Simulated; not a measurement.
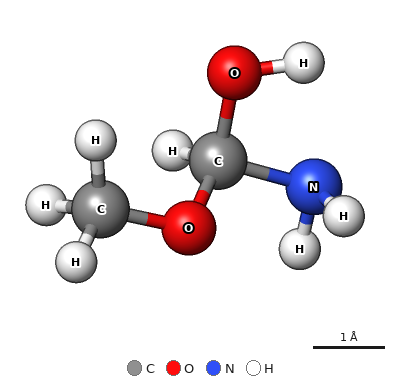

C2H7NO2 (coarse preliminary run), before the relaxation. Style: ball-and-stick. Shown at a tilt.

The start comes from a force field.

Computed with RKS PBE-D4/def2-SVP.

Input
```yaml
crystal:
  periodic: [false, false, false]
  atoms:
    - {symbol: C, position_ang: [-1.625500, 0.457100, -0.105600]}
    - {symbol: O, position_ang: [-0.661900, -0.405600, 0.293500]}
    - {symbol: C, position_ang: [0.561900, -0.053000, -0.255000]}
    - {symbol: N, position_ang: [1.585100, -1.071300, 0.150900]}
    - {symbol: O, position_ang: [1.080600, 1.125900, 0.292900]}
    - {symbol: H, position_ang: [-1.759800, 0.532200, -1.209800]}
    - {symbol: H, position_ang: [-1.449500, 1.512100, 0.263600]}
    - {symbol: H, position_ang: [-2.586700, 0.176900, 0.292700]}
    - {symbol: H, position_ang: [0.560000, 0.047800, -1.290400]}
    - {symbol: H, position_ang: [1.227900, -1.919900, -0.324300]}
    - {symbol: H, position_ang: [1.247000, -1.293900, 1.140600]}
    - {symbol: H, position_ang: [1.897900, 0.836300, 0.785000]}
basis:
  gaussian: {orbitals: def2-SVP}
hamiltonian: {xc: pbe, dispersion: d4}
relax: {f_tol: 0.03, max_steps: 200}
```

Run as
```bash
dft run in.yaml --threads 4 --pin off --events-out ev --progress --plain --max-ram 10444MiB
```

Where does the relaxation end?

Answer. After 12 accepted moves (14 points after the start) the energy has fallen by 51.0 kJ/mol. The largest force component goes from 3.9 to 0.0067 eV/Å. The line search rejected the trial steps at points 3, 9 of the run, counted from 0. H12 moves most after the best rigid fit: 0.48 Å. By element the largest moves are H 0.48 Å, O 0.24 Å, N 0.14 Å, C 0.14 Å. Some distances before and after: C3–H9 1.040 → 1.127 Å, C3–N4 1.500 → 1.432 Å, C1–O2 1.354 → 1.416 Å, N4–H11 1.069 → 1.030 Å. Among the angles between lasting bonds that change: C3–N4–H10 101.3° → 110.3°, H10–N4–H11 98.3° → 107.1°, C3–N4–H11 100.1° → 108.1°. Among other motions, groups turn about C3–O5 by about 45°. Cost: 12 s on 4 threads of Intel Xeon Platinum 8488C (shared host).

Step by step:

```
step  E − E(0), kJ/mol  largest force component, eV/Å      note
   0              0.00                         3.8718          
   1            -38.14                         1.3183          
   2            -47.15                         0.4774          
   3            -45.14                         0.6603  rejected
   4            -48.64                         0.3143          
   5            -49.36                         0.2808          
   6            -49.74                         0.1913          
   7            -50.16                         0.1693          
   8            -50.34                         0.3990          
   9            -50.08                         0.4821  rejected
  10            -50.84                         0.1608          
  11            -50.86                         0.0973          
  12            -50.96                         0.0388          
  13            -50.98                         0.0431          
  14            -50.99                         0.0067
```

Final geometry:

```xyz
12

C    -1.6776    0.5339   -0.1191
O    -0.7099   -0.4252    0.2665
C     0.6001   -0.1187   -0.1416
N     1.5082   -1.1708    0.2048
O     0.9864    1.0737    0.5024
H    -1.6862    0.6879   -1.2262
H    -1.5032    1.5193    0.3654
H    -2.6681    0.1466    0.1891
H     0.6108    0.0059   -1.2621
H     1.3014   -2.0148   -0.3435
H     1.3593   -1.4091    1.1960
H     1.9559    1.1159    0.4023
```

After the run, drawn alike:

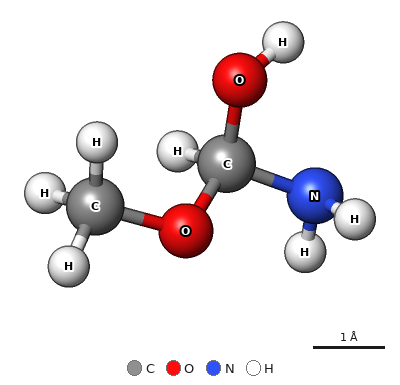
